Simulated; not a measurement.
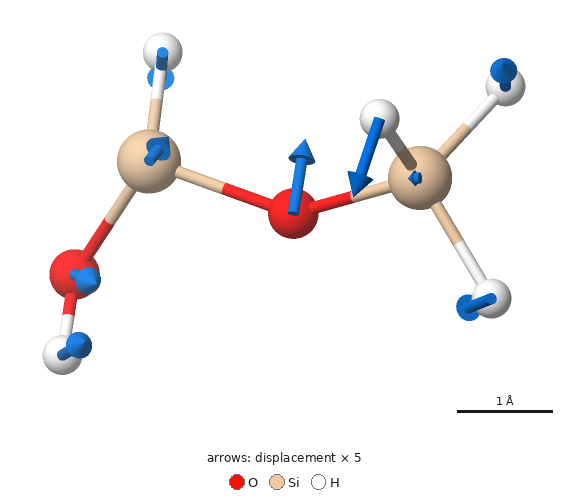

This is a relaxation of Si₂H₅O₂ (multiplicity 2). The starting structure is drawn; blue arrows show the displacements, 5 times their true length. The two geometries are superimposed by the best rigid fit.

Style: ball-and-stick. Shown at a tilt.

The start comes from PBE-D4/def2-SVP.

Theory: UKS PBE0-D4/def2-TZVP. (force threshold 0.005 eV/Å; at most 150 steps)

Q: What did the optimiser do to the structure, and how much energy did it gain?

A: The energy falls by 0.091 eV in 20 accepted moves (21 points after the start). Largest force component: 0.8 eV/Å at the start, 0.0019 eV/Å at the end. The line search rejected the trial step at point 9 of the run, counted from 0. The atom that moves furthest after the best rigid fit is an H atom (0.19 Å). Largest moves by element: H 0.19 Å, O 0.17 Å, Si 0.09 Å. Some distances before and after: O–Si 1.676 → 1.637 Å, H–Si 1.516 → 1.492 Å, H–Si 1.501 → 1.483 Å, H–O 0.974 → 0.959 Å. Bond angles that change, for instance: Si–O–Si 143.2° → 149.1°, Si–O–H 115.3° → 118.3°. The run took roughly 2.8 core-minutes on a shared host.

Hardware used: 2 threads of AMD EPYC 7R13. The machine was shared, and the program was a development build.
